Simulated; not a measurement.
# Bismuthene, 5 layers from above and from the side

Bismuthene, 5 layers; a = 4.469 Å in the plane. Cell and atoms were relaxed with PBE with D3(BJ) dispersion.

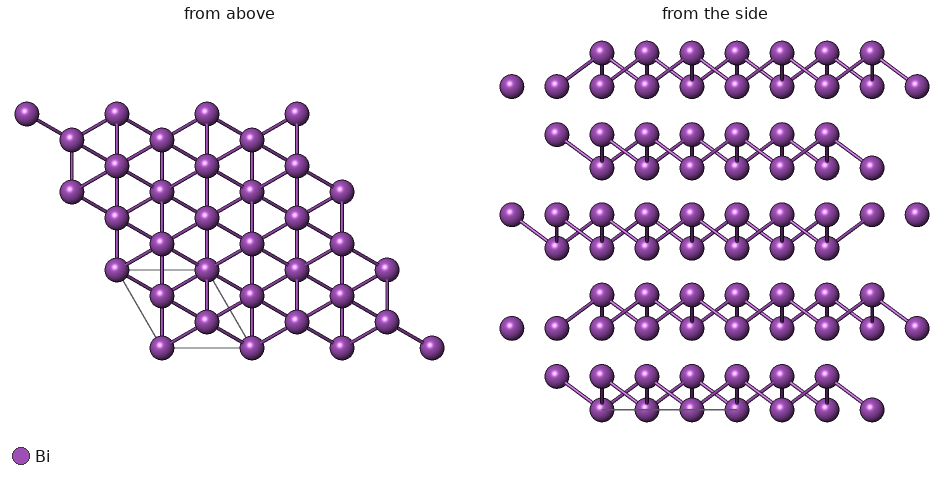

Five layers lie on one another. The gap between them, from the highest nuclei of one to the lowest of the next, measures 2.32 or 2.38 Å, and no bonds cross it. The closest atoms on its two sides are 3.51 Å apart. Around each Bi lie three Bi, 3.07 Å away.

Measured cost: 7.4 min on 4 threads of Arm Neoverse V2, shared host (cell relaxation, PBE-D3(BJ), Bi, 10 atoms, k-mesh 12×12×1, cutoff 420 eV).
